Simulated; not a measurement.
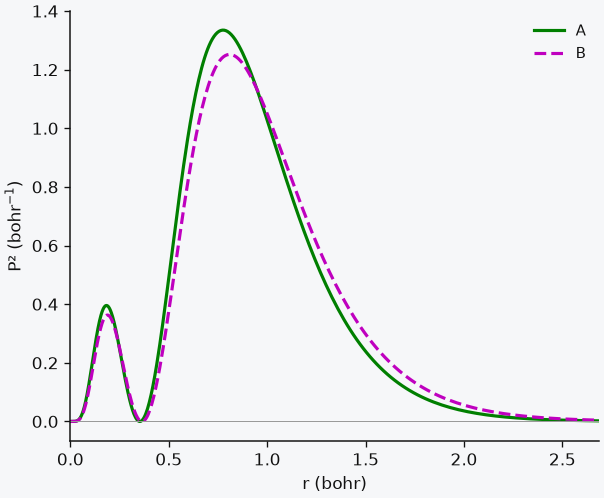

Two nuclei with the same 48 electrons, [Kr] 4d10 5s2, were computed: I⁵⁺; Te⁴⁺. The calculation used the in-house radial solver at this level: scalar-relativistic Kohn-Sham, PBE, spin-unpolarised, spherical densities, finite nucleus.

The plot shows P² of the 4d orbital in both runs (large components where relativistic).

**Which curve belongs to which run?**

A is I⁵⁺ (⟨r⟩ = 0.908 bohr, eigenvalue −108.5 eV); B is Te⁴⁺ (⟨r⟩ = 0.960 bohr, eigenvalue −84.6 eV). The larger nuclear charge pulls the orbital in.

Run times: of two timed runs behind this, the shorter took 1.8 s of wall time and the longer 2 s, on one thread (processor not recorded).
